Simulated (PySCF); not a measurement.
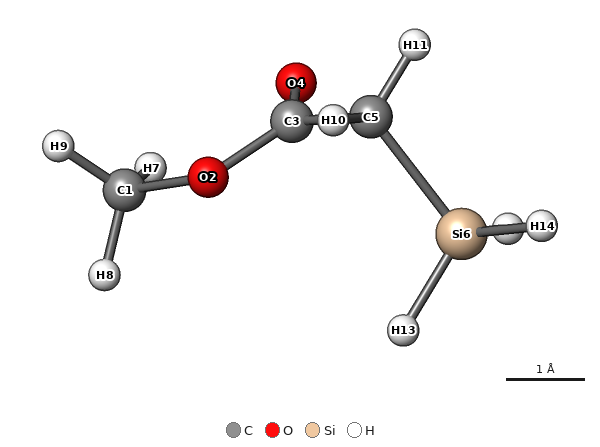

Fig. 1: The starting structure (ball-and-stick view, seen at a tilt; atoms are numbered from 1 in the order of the input).

**Geometry relaxation, with input and output: C₃H₈O₂Si (part 1 of 2)**

- system: C₃H₈O₂Si, SMILES COC(=O)C[SiH3]
- method: PBE0-D3(BJ)/def2-SVP geometry optimisation, gas phase (PySCF 2.14.0)

It belongs to a series of runs on one base structure; here: H on C replaced by CH2SiH3.

Input file
```
{"job": {"xc": "PBE0", "basis": "def2-SVP", "d3": "d3bj", "grid": 1, "shake": 0.01, "kind": "geom"}, "charge": 0, "multiplicity": 1}
C      2.426590     0.427540     0.353430
O      1.089330     0.256450     0.858130
C      0.318730    -0.703150     0.288350
O      0.745600    -1.394480    -0.615900
C     -1.018390    -0.735600     0.894210
Si    -2.135430     0.477590    -0.085600
H      2.530410    -0.091670    -0.590990
H      2.564040     1.527270     0.188200
H      3.128990     0.089760     1.096740
H     -0.964060    -0.420550     1.954990
H     -1.424140    -1.740990     0.851680
H     -2.164050     0.059300    -1.476590
H     -1.623000     1.837870     0.033410
H     -3.481760     0.395590     0.522200
```

The first line tells a small driver script what to run in PySCF; the rest is the geometry in Å.

Launched with:
```bash
OMP_NUM_THREADS=1 python <driver script> task.json out
```

What the program printed
```
step   0  E = -558.36747435  max force = 0.041061
step   1  E = -558.37174897  max force = 0.014427
step   2  E = -558.37099104  max force = 0.012203
step   3  E = -558.37179725  max force = 0.005525
step   4  E = -558.37205582  max force = 0.003213
step   5  E = -558.37219421  max force = 0.001313
step   6  E = -558.37224025  max force = 0.000641
step   7  E = -558.37226575  max force = 0.000921
step   8  E = -558.37231521  max force = 0.001189
step   9  E = -558.37245549  max force = 0.002135
step  10  E = -558.37273781  max force = 0.002984
step  11  E = -558.37283660  max force = 0.001550
step  12  E = -558.37286042  max force = 0.003005
step  13  E = -558.37294465  max force = 0.002241
step  14  E = -558.37301190  max force = 0.001449
step  15  E = -558.37313283  max force = 0.001450
step  16  E = -558.37317991  max force = 0.000676
step  17  E = -558.37319781  max force = 0.000300
step  18  E = -558.37320184  max force = 0.000385
optimisation converged
```

Trajectory as extended XYZ (Å, eV, eV/Å), 19 frames, from step=0 to step=18
```
14
Properties=species:S:1:pos:R:3:forces:R:3 step=0 energy=-15193.95289
C     2.4266    0.4275    0.3534   -1.3259   1.3925  -0.1068
O     1.0893    0.2565    0.8581    0.1889  -0.0461  -0.1195
C     0.3187   -0.7032    0.2883    2.1114  -0.3051  -0.6956
O     0.7456   -1.3945   -0.6159   -0.8456   0.2800   0.6021
C    -1.0184   -0.7356    0.8942   -0.3883   0.6865   0.3309
Si   -2.1354    0.4776   -0.0856   -0.0243  -0.6867   0.9129
H     2.5304   -0.0917   -0.5910    0.1715  -0.3873  -0.3491
H     2.5640    1.5273    0.1882   -0.0290  -0.6627   0.1552
H     3.1290    0.0898    1.0967    0.5238  -0.3619   0.4651
H    -0.9641   -0.4205    1.9550   -0.0482   0.0446  -0.3118
H    -1.4241   -1.7410    0.8517   -0.2296  -0.4208  -0.2003
H    -2.1641    0.0593   -1.4766   -0.0510  -0.1756  -0.7294
H    -1.6230    1.8379    0.0334    0.2501   0.5879   0.0355
H    -3.4818    0.3956    0.5222   -0.3038   0.0548   0.0110
14
Properties=species:S:1:pos:R:3:forces:R:3 step=1 energy=-15194.06920
C     2.4784    0.3448    0.3177    0.2383  -0.0900   0.0950
O     1.1463    0.2768    0.7949    0.2250   0.1159  -0.0857
C     0.3632   -0.6863    0.2998   -0.7419  -0.1226   0.2222
O     0.6896   -1.4962   -0.5232    0.3529  -0.0197  -0.1847
C    -1.0162   -0.6218    0.8994    0.0358  -0.0873  -0.0275
Si   -2.2073    0.5121   -0.0504    0.1831   0.0634  -0.0299
H     2.5960   -0.2501   -0.5995   -0.0372  -0.0048   0.0551
H     2.7222    1.3961    0.1197   -0.0664   0.0575   0.0173
H     3.1662   -0.0367    1.0959   -0.1296   0.0295  -0.1451
H    -0.9610   -0.2623    1.9363   -0.0282   0.0074   0.0509
H    -1.4331   -1.6416    0.8798    0.0162   0.0770   0.0340
H    -2.2735    0.0919   -1.4796   -0.0120  -0.0018  -0.0207
H    -1.7058    1.9164    0.0335   -0.0436   0.0161  -0.0304
H    -3.5733    0.4425    0.5464    0.0078  -0.0407   0.0495
14
Properties=species:S:1:pos:R:3:forces:R:3 step=2 energy=-15194.04858
C     2.4732    0.3422    0.3026    0.0152   0.0410   0.0060
O     1.1535    0.2760    0.8132   -0.2517   0.4348   0.4403
C     0.3526   -0.6874    0.3380    0.5906   0.0701  -0.2730
O     0.7552   -1.4581   -0.4924   -0.6275  -0.5525  -0.1409
C    -1.0331   -0.6318    0.9140    0.2483  -0.0612  -0.0434
Si   -2.1905    0.5142   -0.0575    0.0270   0.0773  -0.0592
H     2.5580   -0.2468   -0.6204    0.0139   0.0277   0.0302
H     2.7047    1.3985    0.1097   -0.0182   0.0059   0.0327
H     3.1766   -0.0498    1.0535   -0.0142  -0.0119  -0.0108
H    -1.0023   -0.2766    1.9551    0.0238  -0.0041  -0.0092
H    -1.4527   -1.6478    0.8831   -0.0072   0.0091   0.0057
H    -2.2369    0.0999   -1.4903    0.0026  -0.0040   0.0077
H    -1.7042    1.9232    0.0360   -0.0100  -0.0135  -0.0079
H    -3.5624    0.4298    0.5260    0.0074  -0.0185   0.0218
14
Properties=species:S:1:pos:R:3:forces:R:3 step=3 energy=-15194.07052
C     2.4799    0.3391    0.3112    0.0952   0.0032   0.0254
O     1.1521    0.2806    0.8011   -0.0860   0.2841   0.2071
C     0.3549   -0.6793    0.3147    0.1449  -0.0765  -0.0648
O     0.7281   -1.4672   -0.5129   -0.2761  -0.2576  -0.1133
C    -1.0254   -0.6240    0.9063    0.1494  -0.0571  -0.0547
Si   -2.2048    0.5122   -0.0525    0.1002   0.0801  -0.0507
H     2.5813   -0.2573   -0.6059   -0.0117   0.0095   0.0368
H     2.7230    1.3912    0.1118   -0.0424   0.0260   0.0248
H     3.1707   -0.0468    1.0791   -0.0530  -0.0042  -0.0494
H    -0.9810   -0.2674    1.9458    0.0050   0.0003   0.0068
H    -1.4400   -1.6430    0.8814   -0.0005   0.0283   0.0171
H    -2.2600    0.0960   -1.4840   -0.0070  -0.0061  -0.0036
H    -1.7144    1.9202    0.0353   -0.0275   0.0006  -0.0160
H    -3.5728    0.4312    0.5392    0.0094  -0.0306   0.0344
14
Properties=species:S:1:pos:R:3:forces:R:3 step=4 energy=-15194.07755
C     2.4766    0.3431    0.3135    0.0749   0.0050   0.0152
O     1.1478    0.2765    0.7993   -0.0473   0.1652   0.0959
C     0.3544   -0.6868    0.3098    0.0387  -0.1021  -0.0382
O     0.7151   -1.4811   -0.5183   -0.1322  -0.0822  -0.0267
C    -1.0225   -0.6260    0.9054    0.0943  -0.0563  -0.0316
Si   -2.1992    0.5132   -0.0528    0.0908   0.0702  -0.0427
H     2.5836   -0.2508   -0.6043   -0.0112  -0.0010   0.0196
H     2.7136    1.3972    0.1174   -0.0343   0.0174   0.0173
H     3.1667   -0.0408    1.0822   -0.0380  -0.0087  -0.0375
H    -0.9738   -0.2676    1.9442    0.0000   0.0014   0.0021
H    -1.4411   -1.6432    0.8838   -0.0097   0.0229   0.0145
H    -2.2602    0.0944   -1.4834   -0.0074  -0.0061  -0.0030
H    -1.7042    1.9199    0.0300   -0.0254   0.0009  -0.0146
H    -3.5653    0.4375    0.5441    0.0069  -0.0267   0.0297
14
Properties=species:S:1:pos:R:3:forces:R:3 step=5 energy=-15194.08132
C     2.4683    0.3488    0.3145    0.0277   0.0241  -0.0079
O     1.1405    0.2707    0.8010   -0.0152   0.0535   0.0040
C     0.3525   -0.6982    0.3089   -0.0004  -0.0675   0.0097
O     0.7054   -1.4951   -0.5203   -0.0167   0.0131   0.0138
C    -1.0196   -0.6313    0.9067    0.0167  -0.0467  -0.0045
Si   -2.1853    0.5156   -0.0554    0.0447   0.0449  -0.0226
H     2.5770   -0.2399   -0.6060   -0.0020  -0.0021   0.0006
H     2.6940    1.4068    0.1246   -0.0096   0.0016   0.0082
H     3.1608   -0.0348    1.0791   -0.0032  -0.0151  -0.0076
H    -0.9681   -0.2707    1.9448   -0.0025   0.0048  -0.0048
H    -1.4462   -1.6446    0.8886   -0.0212   0.0106   0.0039
H    -2.2520    0.0929   -1.4848   -0.0061  -0.0071   0.0012
H    -1.6866    1.9210    0.0205   -0.0139  -0.0012  -0.0069
H    -3.5490    0.4444    0.5484    0.0018  -0.0129   0.0131
14
Properties=species:S:1:pos:R:3:forces:R:3 step=6 energy=-15194.08257
C     2.4586    0.3576    0.3106   -0.0099   0.0015   0.0002
O     1.1359    0.2630    0.8092   -0.0181   0.0230  -0.0159
C     0.3522   -0.7134    0.3213    0.0127   0.0016  -0.0221
O     0.7069   -1.5101   -0.5070    0.0071   0.0039   0.0317
C    -1.0216   -0.6398    0.9116    0.0101  -0.0330   0.0120
Si   -2.1691    0.5177   -0.0604    0.0098   0.0195  -0.0045
H     2.5616   -0.2182   -0.6187    0.0019  -0.0004  -0.0054
H     2.6729    1.4201    0.1337   -0.0027  -0.0025   0.0084
H     3.1613   -0.0328    1.0618    0.0106  -0.0125  -0.0014
H    -0.9742   -0.2761    1.9487   -0.0043   0.0041   0.0003
H    -1.4594   -1.6481    0.8933   -0.0112   0.0050  -0.0034
H    -2.2347    0.0915   -1.4888   -0.0029  -0.0058   0.0017
H    -1.6646    1.9208    0.0135   -0.0026  -0.0024  -0.0021
H    -3.5343    0.4534    0.5419   -0.0006  -0.0022   0.0007
14
Properties=species:S:1:pos:R:3:forces:R:3 step=7 energy=-15194.08327
C     2.4505    0.3649    0.3080   -0.0143  -0.0084   0.0061
O     1.1306    0.2631    0.8133   -0.0135   0.0148  -0.0474
C     0.3531   -0.7213    0.3304    0.0129  -0.0038   0.0315
O     0.7147   -1.5250   -0.4877    0.0147   0.0043   0.0083
C    -1.0225   -0.6453    0.9146   -0.0098   0.0010   0.0021
Si   -2.1582    0.5175   -0.0660   -0.0169  -0.0037   0.0126
H     2.5470   -0.1953   -0.6316    0.0039   0.0050  -0.0034
H     2.6624    1.4305    0.1487    0.0059  -0.0016   0.0080
H     3.1591   -0.0397    1.0464    0.0089  -0.0086  -0.0018
H    -0.9798   -0.2767    1.9502    0.0003  -0.0004   0.0018
H    -1.4677   -1.6503    0.8975    0.0041   0.0007  -0.0090
H    -2.2230    0.0858   -1.4927    0.0001  -0.0032  -0.0007
H    -1.6502    1.9191    0.0046    0.0055  -0.0017  -0.0002
H    -3.5245    0.4583    0.5349   -0.0018   0.0056  -0.0078
14
Properties=species:S:1:pos:R:3:forces:R:3 step=8 energy=-15194.08461
C     2.4386    0.3773    0.3030   -0.0121  -0.0280   0.0216
O     1.1207    0.2708    0.8134   -0.0045   0.0128  -0.0611
C     0.3557   -0.7324    0.3487    0.0048   0.0157   0.0495
O     0.7312   -1.5496   -0.4488    0.0194  -0.0187  -0.0143
C    -1.0248   -0.6527    0.9199   -0.0231   0.0448  -0.0059
Si   -2.1444    0.5147   -0.0754   -0.0330  -0.0295   0.0265
H     2.5257   -0.1543   -0.6542    0.0005   0.0126  -0.0031
H     2.6555    1.4460    0.1772    0.0082  -0.0006   0.0081
H     3.1513   -0.0572    1.0208    0.0006  -0.0027  -0.0047
H    -0.9913   -0.2757    1.9528    0.0033  -0.0099   0.0074
H    -1.4775   -1.6541    0.9041    0.0211  -0.0078  -0.0085
H    -2.2047    0.0736   -1.4995    0.0042   0.0010  -0.0033
H    -1.6300    1.9137   -0.0096    0.0115  -0.0002   0.0007
H    -3.5145    0.4652    0.5183   -0.0008   0.0103  -0.0127
14
Properties=species:S:1:pos:R:3:forces:R:3 step=9 energy=-15194.08843
C     2.4203    0.3978    0.2946   -0.0051  -0.0540   0.0414
O     1.1014    0.2964    0.8031   -0.0038   0.0114  -0.0725
C     0.3609   -0.7436    0.3808    0.0090   0.0201   0.0830
O     0.7653   -1.5910   -0.3690    0.0239  -0.0395  -0.0464
C    -1.0284   -0.6602    0.9291   -0.0416   0.1098  -0.0242
Si   -2.1269    0.5054   -0.0939   -0.0499  -0.0598   0.0371
H     2.4909   -0.0687   -0.6975   -0.0027   0.0255  -0.0075
H     2.6630    1.4665    0.2447    0.0121   0.0017   0.0033
H     3.1277   -0.1075    0.9712   -0.0141   0.0044  -0.0061
H    -1.0115   -0.2663    1.9563    0.0090  -0.0248   0.0125
H    -1.4860   -1.6590    0.9185    0.0381  -0.0198  -0.0020
H    -2.1767    0.0435   -1.5120    0.0096   0.0084  -0.0055
H    -1.6047    1.9014   -0.0407    0.0154   0.0026   0.0019
H    -3.5038    0.4710    0.4854    0.0000   0.0139  -0.0149
14
Properties=species:S:1:pos:R:3:forces:R:3 step=10 energy=-15194.09611
C     2.4012    0.4202    0.2838    0.0215  -0.0762   0.0646
O     1.0757    0.3401    0.7769   -0.0010  -0.0018  -0.0681
C     0.3691   -0.7469    0.4218   -0.0030   0.0246   0.0823
O     0.8139   -1.6337   -0.2561    0.0340  -0.0601  -0.0418
C    -1.0318   -0.6620    0.9403   -0.0499   0.1534  -0.0471
Si   -2.1142    0.4881   -0.1185   -0.0489  -0.0785   0.0340
H     2.4578    0.0566   -0.7516   -0.0113   0.0426  -0.0159
H     2.6938    1.4746    0.3487    0.0181   0.0102  -0.0133
H     3.0832   -0.1906    0.8980   -0.0410   0.0162  -0.0064
H    -1.0360   -0.2461    1.9593    0.0135  -0.0376   0.0168
H    -1.4850   -1.6623    0.9402    0.0413  -0.0273   0.0110
H    -2.1471   -0.0033   -1.5275    0.0130   0.0163  -0.0074
H    -1.5888    1.8830   -0.0849    0.0120   0.0065   0.0018
H    -3.5000    0.4679    0.4402    0.0014   0.0118  -0.0105
```

The PBE0-D3(BJ)/def2-SVP geometry optimisation behind this (14 atoms in its input) took 2.2 min on one thread of Arm Neoverse V1, with a peak memory of 0.5 GiB. The host was shared with other jobs, which can slow a run.
